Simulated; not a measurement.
## What Be2Al (built on the sites of a database entry of Be2B) distorts into

Which phase does Be2Al (built on the sites of a database entry of Be2B) fall into along its unstable mode, and how much energy does it gain?

Program: an electronic-structure code. Level of theory: DFT PBEsol, scalar-relativistic, plane waves, PAW. Results are calculated unless marked as measured.

The structure was built from a prototype and need not be the compound's stable phase.

### 1. The structure

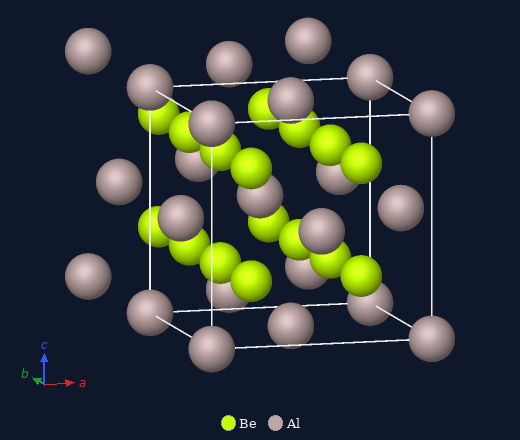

The cell as given, slightly off an axis (beryllium green, aluminium light grey). 1×2×1 cells are drawn. This picture shows the conventional cell, with its axes. Some periodic images of atoms are drawn too.

### 2. The dispersion

The cell comes from relaxations at this level that are not shown. Stability and thermal properties need the whole zone. Linear response on a 4×4×4 q mesh gives force constants as far as a supercell of that size would.

input.yaml reads:

```yaml
crystal:
  lattice:
    - [0.0, 2.72517104, 2.72517104]
    - [2.72517104, 0.0, 2.72517104]
    - [2.72517104, 2.72517104, 0.0]
  atoms:
    - { symbol: Be, position: [0.25, 0.25, 0.25] }
    - { symbol: Be, position: [0.75, 0.75, 0.75] }
    - { symbol: Al, position: [0.0, 0.0, 0.0] }
kpoints:
  mp_grid: { grid: [12, 12, 12] }
hamiltonian:
  xc: pbesol
scf:
  occupations: { method: methfessel_paxton, width: 0.15 }
output:
  eigenvalues: true
phonons:
  method: dfpt
  qmesh: [4, 4, 4]
  temperatures: { t_max: 1000, t_step: 50 }
  qpath:
    path:
      - [[0.0, 0.0, 0.0], [0.5, 0.0, 0.5], [0.625, 0.25, 0.625]]
      - [[0.375, 0.375, 0.75], [0.0, 0.0, 0.0], [0.5, 0.5, 0.5], [0.5, 0.25, 0.75], [0.5, 0.0, 0.5]]
    npoints: 10
```

Launch:

```sh
dft run input.yaml --threads 4 --pin off --max-ram 7168MiB --backend cpu --events-out ev --progress --plain --runs-dir out
```

Numbers of over 12 decimals in the logs are rounded to 6 here.

What it wrote:

```text
Engine: dft, aarch64-unknown-linux-gnu
Pseudopotentials: kind: paw
Pseudopotential: Be, paw, valence charge 2, recommended cutoff 420 eV (normal), Be.paw
Pseudopotential: Al, paw, valence charge 3, recommended cutoff 420 eV (normal), Al.paw
Functional definition: PBEsol
  exchange = pbesol_x
  correlation = pbesol_c
Crystal: 3 atoms, lattice volume = 40.477 Å³
Basis set: ecut = 420 eV, 749 PW (Γ), exchange–correlation on 54×54×54 points (8 copies of the dense FFT grid, shifted against one another)
Bands: 8, of which v1, the nominal top of the filled ones, is band 4 counted from 1 (3 counted from 0)
Symmetry: 48 space group operations
k-points: 72 of 1728
Non-local potential: Be, projectors of the file, l = 0: 2, l = 1: 2, l = 2: 1
Non-local potential: Al, projectors of the file, l = 0: 2, l = 1: 2, l = 2: 1
PAW form: soft (Blöchl's): semilocal exchange-correlation on the pseudo side does not see the compensation charge
PAW frozen core: Be, regenerated for the run's functional, and the local potential with it (the file was generated under x = pbe(κ = 0.804, μ = 0.219515), c = pbe(β = 0.066725))
PAW frozen core: Al, regenerated for the run's functional, and the local potential with it (the file was generated under x = pbe(κ = 0.804, μ = 0.219515), c = pbe(β = 0.066725))
PAW one-centre angular grid: Be, 110 points (default); XC on 64 Gauss nodes
PAW one-centre angular grid: Al, 110 points (default); XC on 64 Gauss nodes
Initial density: superposition of atomic densities (neutral atoms: chi_scale 0, normalization atom), corrected by the library's trained network
Initial wavefunctions: pseudopotential atomic-orbital guess
Functional: x = pbesol(κ = 0.804, μ = 0.123457), c = pbesol(β = 0.046)
SCF iter   1: F=—  HF=-703.452480 eV  |F-HF|=—  |Δ(HF+E_count)|=         —  Δρ=2.22e-3  dr2=3.03e-3  ethr=1.77e-3  ⟨swp⟩=5.1  Hψ=4685  notcnv=0
preconditioner: auto → none  [metal: Δε(μ)=0.056 eV  Ē_g=8.113 eV  σ=0.150 eV  W_gap=0.31  n_scr=8 (ndim 8)  ℏωp=15.4 eV  f_vac=0.000  D(μ)=0.92/eV (n_scr^D=8)  sad-step TF]
SCF iter   2: F=—  HF=-703.452015 eV  |F-HF|=—  |Δ(HF+E_count)|=   4.66e-4  S|Δr|=    0.00e0  Δρ=1.46e-3  dr2=1.39e-3  ethr=4.33e-5  ⟨swp⟩=1.0  Hψ=1154  notcnv=0
SCF iter   3: F=—  HF=-703.451741 eV  |F-HF|=—  |Δ(HF+E_count)|=   2.74e-4  S|Δr|=    0.00e0  Δρ=9.37e-5  dr2=3.52e-6  ethr=1.98e-5  ⟨swp⟩=2.0  Hψ=794  notcnv=0
SCF iter   4: F=—  HF=-703.451742 eV  |F-HF|=—  |Δ(HF+E_count)|=   1.60e-6  S|Δr|=    0.00e0  Δρ=1.77e-5  dr2=8.05e-8  ethr=5.03e-8  ⟨swp⟩=2.2  Hψ=798  notcnv=0
SCF iter   5: F=—  HF=-703.451742 eV  |F-HF|=—  |Δ(HF+E_count)|=   1.10e-7  S|Δr|=    0.00e0  Δρ=1.21e-6  dr2=5.07e-10  ethr=1.15e-9  ⟨swp⟩=2.3  Hψ=781  notcnv=0
SCF iter   6: F=-703.451742 eV  HF=-703.451742 eV  |F-HF|=5.34e-12  |Δ(HF+E_count)|=  3.37e-10  S|Δr|=    0.00e0  Δρ=1.29e-7  dr2=4.12e-12  ethr=1.00e-12  ⟨swp⟩=5.0  Hψ=2620  notcnv=0
SCF 1 converged in 6 iterations: F = -703.451742 eV  dr2 = 4.12e-12
  greatest PAW one-centre occupation: 0.466 electrons in one spin orbital (limit 2), on the Al atom at site 2 (counted from 0), in its partial waves of l = 0
phonons: the bands overlap, so this run is a metal and interpolates without the dipole-dipole term. If the crystal is really an insulator or semiconductor, its LO-TO splitting is missing
NSCF: frozen V_eff on 72 k-points
WARN: eigensolver did not converge in 8 slots of this pass, the one above among them; of largest residual over every band (k=15): 1 band(s) unlocked (lowest unlocked band 7, counted from 0; max residual 1.32e-2 eV among the unlocked bands, 1.32e-2 eV over every band); of lowest unlocked band (k=1): band 7
NSCF: frozen V_eff on 163 k-points
DFPT response loops at q = (0, 0, 0) (fractional): preconditioner auto → Kerker (q_TF=auto, 2.036 Å⁻¹) (partly filled bands, converged f_vac=0.000); β = 1.00, the filter's whole step (`scf.mixing.beta` (0.50) is not read by the response loops under this deck's `scf.mixing.preconditioner`; to damp them name `kerker` or `kerker_dos`, under which they read `scf.mixing.beta`, and type it under 1.00, their step now; both keys bind the ground state too); Broyden in place of MSR1
NSCF: frozen V_eff on 1872 k-points
DFPT response loops at q = (0, 0, 0.25) (fractional): mixed as the last ones told, above
NSCF: frozen V_eff on 952 k-points
DFPT response loops at q = (0, 0, -0.5) (fractional): mixed as the last ones told, above
NSCF: frozen V_eff on 1020 k-points
DFPT response loops at q = (0, 0.25, 0.25) (fractional): mixed as the last ones told, above
NSCF: frozen V_eff on 3456 k-points
DFPT response loops at q = (0, 0.25, -0.5) (fractional): mixed as the last ones told, above
NSCF: frozen V_eff on 1872 k-points
DFPT response loops at q = (0, 0.25, -0.25) (fractional): mixed as the last ones told, above
NSCF: frozen V_eff on 560 k-points
DFPT response loops at q = (0, -0.5, -0.5) (fractional): mixed as the last ones told, above
NSCF: frozen V_eff on 1020 k-points
DFPT response loops at q = (0.25, -0.5, -0.25) (fractional): mixed as the last ones told, above
SCF converged after 6 iterations
Stability not checked: this state was not tested for a lower state beside it, because cold or Methfessel-Paxton smearing, or corrected tetrahedra, fill the levels in a way that the test cannot read (fill_not_monotonic; see scf.lower_state_search)
Free energy (F): -703.451742 eV
Harris-Foulkes:  -703.451742 eV  (|F-HF|=5.34e-12)
Internal energy: -703.451450 eV  (E = F + TS)
E sigma→0 (E₀):  -703.451669 eV
Entropy (-TS):   -0.000293 eV (-0.098 meV/atom)
Fermi energy:    5.104935 eV
--- Per-component energies (eV) ---
  E_band       = 10.281181
  E_kinetic    = 58.991731
  E_local      = 0.208088  (includes V_loc(G=0)·N_el)
  E_nonlocal   = 20.448394
  E_hartree    = 2.282711
  E_xc         = -75.938413
  E_vxc        = -67.246869  (∫ρ·V_xc dr)
  E_paw        = -569.580573  (= ΣΔE_a)
  E_vpaw       = -6.685582  (= ΣTr[D̂ρ^β])
  E_aug_tail   = -0.000004  (compensation charges beyond the density's cutoff)
  E_ewald      = -139.901585
  E_core_change = 0.038202  (= ΣΔE_core)
  E_smearing   = -0.000293  (= −TS)
  E_closure    = -0.000000  (closes the sum)
  Σ components = -703.451742   (vs F -703.451742, Δ=0.00e0)
--- Band table (eV; the first three rows and the last of 72) ---
  k-point 0: bands = ["-4.1887", "6.6096", "6.6096", "6.6096", "8.7765", "8.7765", "8.7765", "12.4158"]
  k-point 1: bands = ["-4.0990", "5.8688", "6.5019", "6.5019", "8.8752", "8.8752", "9.1250", "12.4828"]
  k-point 2: bands = ["-3.8306", "4.4808", "6.2863", "6.2863", "8.8935", "8.8935", "9.4583", "12.1659"]
  k-point 71: bands = ["0.0688", "1.4591", "1.4591", "1.9197", "9.3647", "9.3647", "11.5693", "11.9889"]
--- Phonons (Γ-DFPT): 2 representative perturbations + reference (Σ response iterations 6) ---
  ASR residual: 1.998e-5 → 0.000e0 eV/Å²; symmetrization residual: 5.509e-9 eV/Å²
  ASR residual per site (eV/Å²): 2.00e-5 2.00e-5 4.42e-6
  Γ frequencies (cm⁻¹): 0.00 0.00 0.00 278.96 278.96 278.96 483.56 483.56 483.56
--- Phonons (arbitrary-q DFPT): 8 irreducible q on the 4×4×4 mesh ---
  q = [0.0000, 0.0000, 0.0000] (star 1, of the zone-centre solve; hermiticity 1.19e-9, symmetrization 1.82e-15): 0.00 0.00 0.00 278.96 278.96 278.96 483.56 483.56 483.56
  q = [0.0000, 0.0000, 0.2500] (star 8, 2 solved perturbations on 936 of 1728 k-point pairs; hermiticity 9.72e-9, symmetrization 4.08e-15): -72.35 -72.35 96.77 286.49 286.49 353.15 430.25 481.86 481.86
  q = [0.0000, 0.0000, -0.5000] (star 4, 2 solved perturbations on 476 of 1728 k-point pairs; hermiticity 4.71e-9, symmetrization 3.10e-15): -112.59 -112.59 208.28 339.32 339.32 397.74 462.15 472.32 472.32
  q = [0.0000, 0.2500, 0.2500] (star 6, 4 solved perturbations in 1608 linear systems a pass and spin channel, the states on 510 of 1728 k-point pairs; hermiticity 2.39e-8, symmetrization 2.49e-15): -122.77 -122.77 171.35 327.12 327.12 360.77 413.29 478.00 478.00
  q = [0.0000, 0.2500, -0.5000] (star 24, 4 solved perturbations in 5328 linear systems a pass and spin channel, the states on 1728 of 1728 k-point pairs; hermiticity 1.14e-8, symmetrization 3.86e-15): -145.73 -109.98 192.06 355.12 366.47 402.94 451.04 468.66 475.01
  q = [0.0000, 0.2500, -0.2500] (star 12, 4 solved perturbations in 2892 linear systems a pass and spin channel, the states on 936 of 1728 k-point pairs; hermiticity 1.35e-8, symmetrization 4.29e-15): -96.20 -75.98 136.98 320.72 362.14 416.00 416.69 477.28 482.13
  q = [0.0000, -0.5000, -0.5000] (star 3, 4 solved perturbations in 886 linear systems a pass and spin channel, the states on 280 of 1728 k-point pairs; hermiticity 1.65e-8, symmetrization 1.64e-15): -173.05 -173.05 254.56 288.01 398.12 398.12 451.24 451.24 464.69
  q = [0.2500, -0.5000, -0.2500] (star 6, 4 solved perturbations in 1544 linear systems a pass and spin channel, the states on 510 of 1728 k-point pairs; hermiticity 4.46e-9, symmetrization 2.30e-15): -206.22 144.87 144.87 328.47 419.25 448.70 448.70 452.08 455.34
  sum rule: each row above includes the acoustic sum rule's correction from the zone centre's row sums; it moved no ω² by more than (0.78 cm⁻¹)²
  mesh force constants: q→R imaginary residual 4.66e-18; ASR residual 1.998e-5 → 0.000e0 eV/Å²; symmetrization residual 5.329e-15 eV/Å²
  interpolated dispersion: 62 rows × 9 modes
  density of states and harmonic sums: on the 20×20×20 q-mesh, interpolated from the force constants of a 4×4×4 supercell (no non-analytic term)
  largest difference from the sums on the solved wave vectors: F 4.68e-2 eV, S 6.13e-5 and C_V 1.59e-5 eV/K
  zero-point energy: 0.164052 eV/cell   skipped modes (ω ≤ 0): 464, of them read as no rigid motion or as one in doubt: 461 (1.753e0 modes/cell left out, lowest -206.22 cm⁻¹)   left out of the sums: 1.95e-1 of the cell's modes: C_V's classical limit lies that fraction below 3 k_B per atom; for a crystal, a wire or a layer, F and S can be off by more, and a phonons.interpolated_qmesh denser along its periods is the remedy for the sampling
```

The job ended after 97 s (4 threads of Arm Neoverse V1, shared host; peak memory 1.4 GiB; 6.2 min of CPU time).

In the SCF lines HF is the Harris–Foulkes energy and dr2 the Hartree energy of the density residual, in eV; the loop may stop once dr2 is under the threshold and the program's other checks hold. Hψ counts applications of the Hamiltonian.

Numbers from this step:

* volume per atom: 13.49 Å³
* gap on the k-mesh: 0 eV
* sum-rule residual before enforcement: 2.00e-5 eV/Å²
* lowest frequency on the path: -206.2 cm⁻¹
* point group: m-3m
* highest frequency on the path or at a solved wavevector: 486.4 cm⁻¹
* highest optical mode at the zone centre (no LO-TO term): 483.6 cm⁻¹
* lowest optical zone-centre mode: 279.0 cm⁻¹
* lowest mode on the q mesh (acoustic modes at Γ apart): -206.2 cm⁻¹

Frequencies (cm⁻¹) solved at each irreducible wavevector; negative means imaginary. Frequencies by wavevector, by row:

| q in reciprocal lattice units | star | mode 1 | mode 2 | mode 3 | mode 4 | mode 5 | mode 6 | mode 7 | mode 8 | mode 9 |
| --- | --- | --- | --- | --- | --- | --- | --- | --- | --- | --- |
| 0 0 0 | 1 | 0 | 0 | 0 | 279 | 279 | 279 | 483.6 | 483.6 | 483.6 |
| 0 0 0.25 | 8 | -72.3 | -72.3 | 96.8 | 286.5 | 286.5 | 353.1 | 430.2 | 481.9 | 481.9 |
| 0 0 -0.5 | 4 | -112.6 | -112.6 | 208.3 | 339.3 | 339.3 | 397.7 | 462.1 | 472.3 | 472.3 |
| 0 0.25 0.25 | 6 | -122.8 | -122.8 | 171.3 | 327.1 | 327.1 | 360.8 | 413.3 | 478 | 478 |
| 0 0.25 -0.5 | 24 | -145.7 | -110 | 192.1 | 355.1 | 366.5 | 402.9 | 451 | 468.7 | 475 |
| 0 0.25 -0.25 | 12 | -96.2 | -76 | 137 | 320.7 | 362.1 | 416 | 416.7 | 477.3 | 482.1 |
| 0 -0.5 -0.5 | 3 | -173.1 | -173.1 | 254.6 | 288 | 398.1 | 398.1 | 451.2 | 451.2 | 464.7 |
| 0.25 -0.5 -0.25 | 6 | -206.2 | 144.9 | 144.9 | 328.5 | 419.2 | 448.7 | 448.7 | 452.1 | 455.3 |

Interpolated from a 4×4×4 q mesh. Phonon branches along the path, in cm⁻¹:

| point | branch 1 | branch 2 | branch 3 | branch 4 | branch 5 | branch 6 | branch 7 | branch 8 | branch 9 |
| --- | --- | --- | --- | --- | --- | --- | --- | --- | --- |
| Γ | 0 | 0 | 0 | 279 | 279 | 279 | 484 | 484 | 484 |
| X | -173 | -173 | 255 | 288 | 398 | 398 | 451 | 451 | 465 |
| U | -154 | -146 | 236 | 317 | 378 | 448 | 450 | 462 | 464 |
| jump to K | -154 | -146 | 236 | 317 | 378 | 448 | 450 | 462 | 464 |
| Γ | 0 | 0 | 0 | 279 | 279 | 279 | 484 | 484 | 484 |
| L | -113 | -113 | 208 | 339 | 339 | 398 | 462 | 472 | 472 |
| W | -206 | 145 | 145 | 328 | 419 | 449 | 449 | 452 | 455 |
| X | -173 | -173 | 255 | 288 | 398 | 398 | 451 | 451 | 465 |

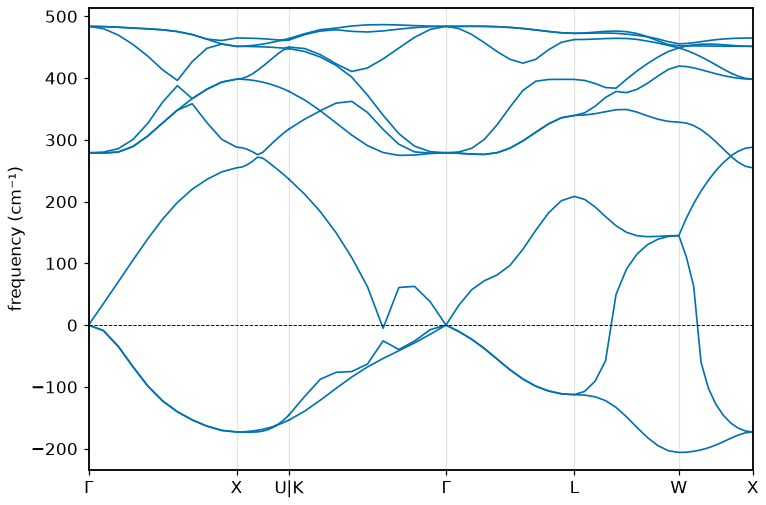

Phonon branches along the path.

Symmetry leaves 8 wavevectors to solve. The lowest mode among them, the acoustic zeros apart, lies at q = (0.25, -0.5, -0.25) and is imaginary, 206.2i cm⁻¹, so the energy falls along it.

### 3. The mode frozen in, largest atomic shift 0 Å

The mode followed lies at q = (0, -0.5, -0.5) with frequency 173.0i cm⁻¹ and is 2-fold degenerate, one of the unstable modes though not the softest. At small amplitude the distorted cell has space group no. 63 by a symmetry search on the positions. The undistorted cell that holds it gives the zero of energy on the same k mesh.

System of this step: Be2Al (built on the sites of a database entry of Be2B). Symmetry: Fm-3m, No. 225, cubic system. The conventional cell has a = 5.450 Å, b = 5.450 Å, c = 5.450 Å, α = 90.00°, β = 90.00°, γ = 90.00°. Nearest to Be lie 4 Al at 2.36 Å. Al has 8 Be at 2.36 Å nearest. Farther neighbours are not listed.

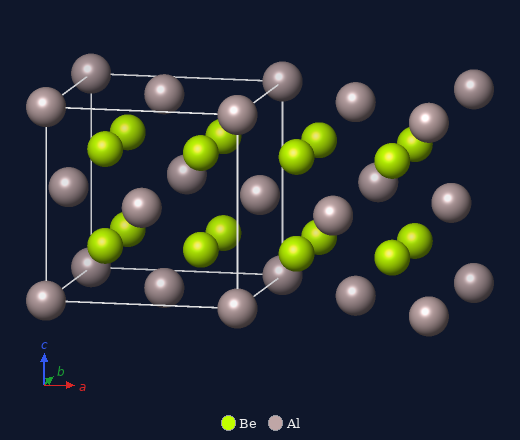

The cell of this step (beryllium green, aluminium light grey). 2×1×1 conventional cells are drawn. Some periodic images of atoms are drawn too.

input.yaml reads:

```yaml
crystal:
  lattice:
    - [0.0, -2.72517104, -2.72517104]
    - [0.0, 2.72517104, -2.72517104]
    - [5.45034208, 0.0, 0.0]
  atoms:
    - { symbol: Be, position: [0.0, 0.5, 0.75] }
    - { symbol: Be, position: [0.5, 0.0, 0.25] }
    - { symbol: Be, position: [0.0, 0.5, 0.25] }
    - { symbol: Be, position: [0.5, 0.0, 0.75] }
    - { symbol: Al, position: [0.5, 0.5, 0.5] }
    - { symbol: Al, position: [0.0, 0.0, 0.0] }
kpoints:
  mp_grid: { grid: [8, 8, 6] }
hamiltonian:
  xc: pbesol
scf:
  occupations: { method: methfessel_paxton, width: 0.15 }
output:
  forces: true
  stress: true
  eigenvalues: true
```

What it wrote:

```text
[...]
Crystal: 6 atoms, lattice volume = 80.955 Å³
Basis set: ecut = 420 eV, 1539 PW (Γ), exchange–correlation on 54×54×80 points (8 copies of the dense FFT grid, shifted against one another)
Bands: 13, of which v1, the nominal top of the filled ones, is band 7 counted from 1 (6 counted from 0)
Symmetry: 32 space group operations
[...]
k-points: 60 of 384
[...]
k-point 0: bands = [... 3 lower, 3.2792, 3.2792, 5.7814, 6.6088, 6.6088, 6.6126, 7.4825, 8.7741, ... 2 higher]
  k-point 1: bands = [... 3 lower, 3.4007, 3.4007, 5.8254, 6.0516, 6.0516, 6.5399, 7.6281, 8.1933, ... 2 higher]
  k-point 2: bands = [... 3 lower, 3.7624, 3.7624, 5.1479, 5.1479, 5.9517, 6.3586, 6.7919, 8.0694, ... 2 higher]
  k-point 59: bands = [... 3 lower, 1.4603, 1.4603, 1.4603, 1.9186, 1.9186, 9.3655, 9.3655, 9.3655, ... 2 higher]
[key lines of the parts left out:]
SCF converged after 5 iterations
Free energy (F): -1406.920417 eV
Fermi energy:    5.071121 eV
P = ⅓ Tr σ = -0.0892 GPa (-0.892 kbar)
```

Run time: 1.1 s. Hardware: 4 threads; peak memory 0.36 GiB.

This step gave:

| Property | Result |
| --- | --- |
| pressure | -0.08921 GPa |
| energy from the undistorted cell | 0 meV/atom |

The run ends at a pressure of -0.09 GPa.

### 4. The mode frozen in, largest atomic shift 0.22 Å

The atoms are moved along the unstable eigenvector, the largest shift by 0.22 Å, with the cell fixed.

input.yaml, the sections that differ from step 3:

```yaml
crystal:
  lattice:
    - [0.0, -2.72517104, -2.72517104]
    - [0.0, 2.72517104, -2.72517104]
    - [5.45034208, 0.0, 0.0]
  atoms:
    - { symbol: Be, position: [-0.0403644389, 0.5403644389, 0.75] }
    - { symbol: Be, position: [0.5403644389, -0.0403644389, 0.25] }
    - { symbol: Be, position: [-0.0403644389, 0.5403644389, 0.25] }
    - { symbol: Be, position: [0.5403644389, -0.0403644389, 0.75] }
    - { symbol: Al, position: [0.468621253, 0.468621253, 0.5] }
    - { symbol: Al, position: [0.031378747, 0.031378747, 0.0] }
# kpoints, hamiltonian, scf, output: as in step 3
```

What it wrote:

```text
[...]
Crystal: 6 atoms, lattice volume = 80.955 Å³
Basis set: ecut = 420 eV, 1539 PW (Γ), exchange–correlation on 54×54×80 points (8 copies of the dense FFT grid, shifted against one another)
Bands: 13, of which v1, the nominal top of the filled ones, is band 7 counted from 1 (6 counted from 0)
Symmetry: 8 space group operations
[...]
k-points: 84 of 384
[...]
k-point 0: bands = [... 3 lower, 3.2194, 3.5060, 5.5421, 6.4863, 6.8199, 6.9054, 6.9091, 8.4965, ... 2 higher]
  k-point 1: bands = [... 3 lower, 3.3390, 3.6281, 5.5899, 5.9387, 6.3570, 6.7008, 7.1046, 7.9730, ... 2 higher]
  k-point 2: bands = [... 3 lower, 3.6944, 3.9913, 5.0667, 5.3504, 5.8589, 6.4169, 6.6843, 7.5656, ... 2 higher]
  k-point 83: bands = [... 3 lower, 1.4502, 1.4927, 1.4927, 1.9588, 1.9588, 9.2090, 9.2090, 9.4130, ... 2 higher]
[key lines of the parts left out:]
SCF converged after 6 iterations
Free energy (F): -1407.022454 eV
Fermi energy:    5.088399 eV
P = ⅓ Tr σ = -0.1975 GPa (-1.975 kbar)
```

Wall time 1.6 s (4 threads); peak memory 0.38 GiB; 5.7 s of CPU time.

Numbers from this step:

- pressure: -0.1975 GPa
- energy from the undistorted cell: -17.11 meV/atom

The energy, extrapolated to zero smearing, is -17.11 meV/atom against the undistorted cell.

The run ends at a pressure of -0.20 GPa, with forces up to 0.46 eV/Å.

### 5. Energy along the mode, all amplitudes (two of the runs are shown above)

An imaginary frequency means negative curvature, so the energy should fall and then rise again as anharmonic terms take over.

Numbers from this step:

```
depth at the lowest point sampled  : 17.11 meV/atom
largest atomic shift at that point : 0.22 Å
```

The energy from the parent by largest atomic shift:

| largest atomic shift (Å) | energy from the parent (meV/atom) |
| --- | --- |
| 0.000 | 0 |
| 0.040 | -0.942 |
| 0.080 | -3.62 |
| 0.140 | -9.78 |
| 0.220 | -17.1 |
| 0.320 | -6.73 |
| 0.450 | 111 |

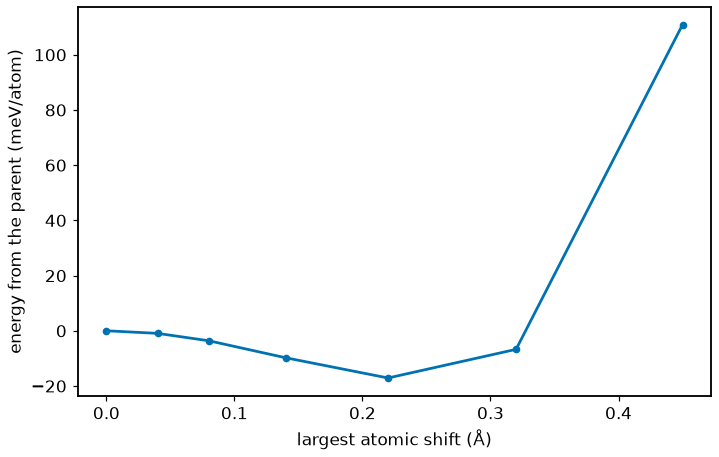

Energy from the parent, plotted against largest atomic shift.

Displacement at unit largest shift by atom:

| atom | x (Å) | y (Å) | z (Å) | size |
| --- | --- | --- | --- | --- |
| Be1 | 0.00 | 1.00 | 0.00 | 1.00 |
| Be2 | 0.00 | -1.00 | 0.00 | 1.00 |
| Be3 | 0.00 | 1.00 | 0.00 | 1.00 |
| Be4 | 0.00 | -1.00 | 0.00 | 1.00 |
| Al5 | 0.00 | 0.00 | 0.78 | 0.78 |
| Al6 | 0.00 | 0.00 | -0.78 | 0.78 |

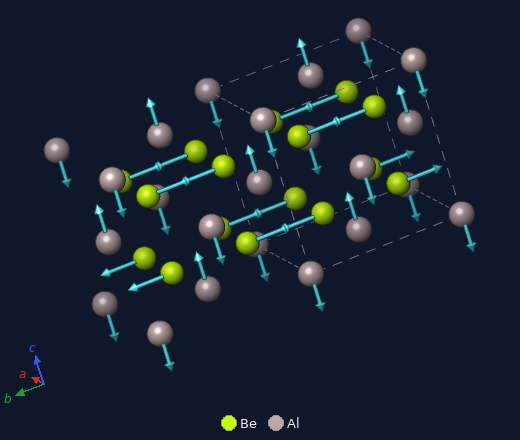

Displacement at unit largest shift as arrows, the longest 1 Å. 1×2×1 conventional cells are drawn. Some periodic images of atoms are drawn too.

The lowest of the steps tried is at 0.22 Å, 17.1 meV/atom below the parent; the bottom of the well need not coincide with a step.

(Part 1 of 3 ends here.)

[Logs are printed without paths, hosts, clocks, repeated set-up lines and the standing remarks that a program may print on its own settings, such as how far it seeks lower states.]

[Hosts, paths, dates, database ids (printed as entryN), source tags and the programs' standing remarks are cut or masked in the printed files.]
